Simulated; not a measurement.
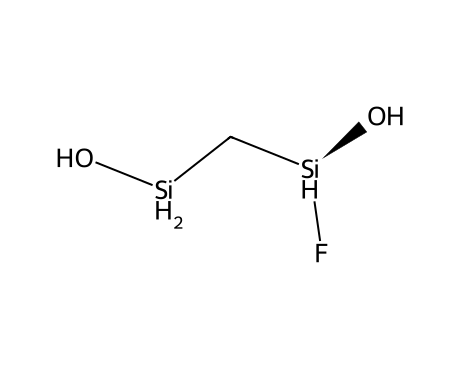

The geometry was computed by an optimisation with PBE0-D4/def2-TZVP. No frequency run is at hand to confirm it as a minimum. Level of theory: RKS ωB97M-V/def2-TZVPP.

Computed properties:

The species is CH7FO2Si2 (`O[SiH2]C[Si@@H](O)F`).
- dipole moment: 1.50 D
- HOMO energy (Kohn–Sham orbital): −10.88 eV
- LUMO energy (Kohn–Sham orbital): 1.83 eV
- HOMO–LUMO gap: 12.71 eV

Run time: the wB97M-V/def2-TZVPP single point behind this took 3.1 s (wall time) on one NVIDIA H100 GPU, with 2 threads of AMD EPYC 7R13. Shared host and GPU; development build.
